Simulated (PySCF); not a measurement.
C₄H₉OPSi₂ (SMILES C[SiH2]P[SiH2]C#CC=O)

Input file:

```
{"job": {"kind": "nmr", "xc": "PBE0", "basis": "pcSseg-1"}, "charge": 0, "multiplicity": 1}
C     -3.450164     0.572870     0.029118
Si    -2.463282    -1.009027     0.379731
P     -0.515452    -0.377980     1.294215
Si     0.619718     0.342572    -0.493142
C      2.384780     0.373986     0.068332
C      3.508355     0.360969     0.520206
C      4.830262     0.358134     1.057083
O      5.678245    -0.467459     0.843035
H     -3.552706     1.172496     0.929345
H     -4.447239     0.339675    -0.329763
H     -2.962845     1.189346    -0.721677
H     -3.131094    -1.854398     1.374345
H     -2.293435    -1.780421    -0.860969
H      0.034914    -1.644519     1.300456
H      0.192739     1.713412    -0.785605
H      0.549003    -0.503982    -1.690119
H      5.011204     1.226355     1.724959
```

Launched as:

```sh
OMP_NUM_THREADS=1 python probes_run.py task.json out
```

Geometry: GFN2-xTB.

All numbers below come from PySCF, PBE0/pcSseg-1, SCF density, gas phase, non-relativistic.

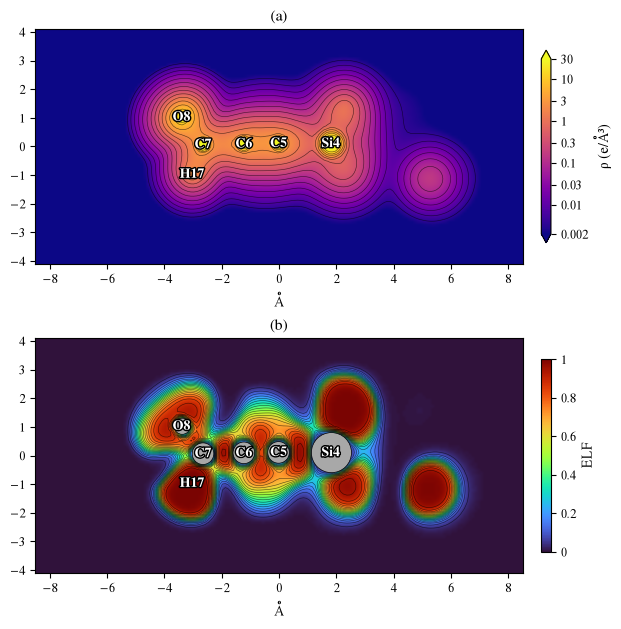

Figure 1. (a) electron density; (b) ELF on the plane of atoms C6, C7 and O8. Grey discs cover the atomic cores in the ELF map.

Q: Read the bonding off the picture.

A: The plane passes through Si, C, O and H nuclei.
C–O (1.20 Å): the density is about 3.3 e/Å³ at the midpoint; the ELF peaks at about 0.85 between the atoms: a short, multiple covalent bond.
C–C (1.21 Å): ρ at the midpoint is about 2.7 e/Å³; the ELF peaks at about 0.85 between the atoms (a short, multiple covalent bond).
C–Si (1.85 Å): the density is about 0.91 e/Å³ at the midpoint; the ELF peaks at about 0.95 between the atoms, as expected for a shared electron pair.
C–H (1.11 Å): ρ at the midpoint is about 2 e/Å³; the ELF climbs to about 1 towards the hydrogen, as it does in any bond to H: an ordinary covalent bond to hydrogen.
The ELF also peaks beside O8, away from the bonds: lone-pair regions.

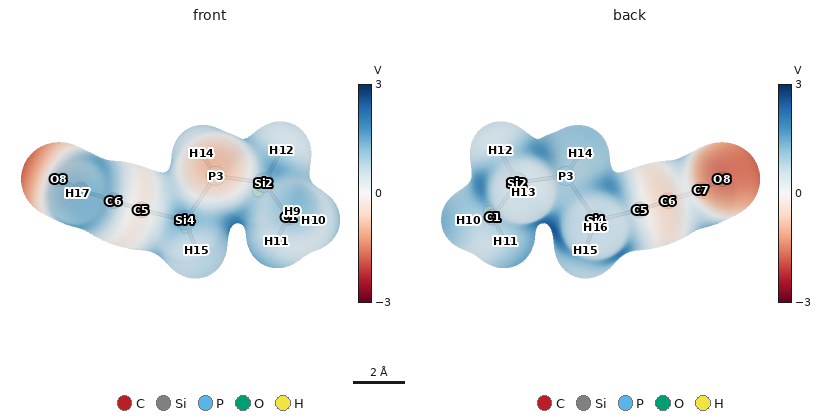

Figure 2. The molecular electrostatic potential painted on the density surface at 0.004 e/bohr³, seen from the front and from behind; the colour scale runs from red (negative) to blue (positive).

Q: Which sites attract a positive test charge, and which a negative one?

A: A positive charge is drawn to the negative regions and a negative charge to the positive ones. The most negative region (about −1.7 V) lies over O8, the most positive (about +2.4 V) over Si4. O8 is a likely acceptor of a hydrogen bond.

Q: How polar is the molecule by this calculation?

A: Its dipole moment is 3.89 D.

Time and hardware: the PBE0/pcSseg-1 NMR shielding run behind this (17 atoms in its input) needed 83 s of wall time on one thread of Arm Neoverse N1, with a peak memory of 1 GiB. The host was shared, so the time is rough.
